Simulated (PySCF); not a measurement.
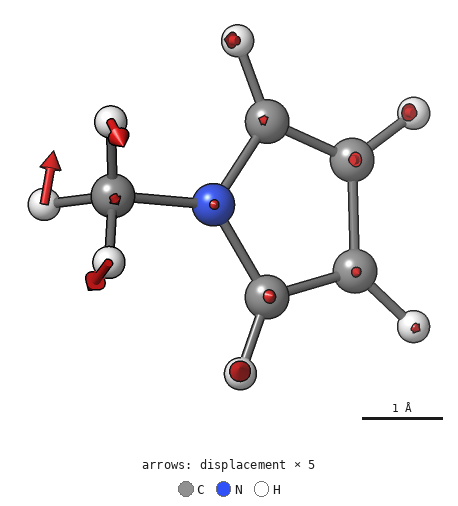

A relaxation of C₅H₇N. The starting structure is drawn; red arrows show the displacements, 5 times their true length. The two geometries are superimposed by the best rigid fit.

The picture is a ball-and-stick view, seen at a tilt.

The start comes from GFN2-xTB. Its atoms were then displaced at random by about 0.01 Å.

The calculation used PySCF, PBE0-D3(BJ)/def2-TZVP geometry optimisation, gas phase. 

> Describe the change and its energy.

The largest move after the best rigid fit is that of an H atom, 0.14 Å. By element the largest moves are H 0.14 Å, C 0.04 Å, N 0.02 Å. Near-neighbour distances that change, for instance: C–C 1.318 → 1.373 Å, C–H 1.108 → 1.079 Å, C–N 1.461 → 1.438 Å, C–H 1.069 → 1.091 Å. Among the angles between lasting bonds that change: H–C–H 112.0° → 108.8°, C–C–H 124.1° → 127.0°, C–C–C 109.4° → 107.2°. Over 9 geometry steps the energy falls by 13.7 kJ/mol.

The PBE0-D3(BJ)/def2-TZVP geometry optimisation behind this (13 atoms in its input) took 2.6 min of wall time on one thread of Arm Neoverse V2, with a peak memory of 1.1 GiB. The host was shared, so the time is rough.
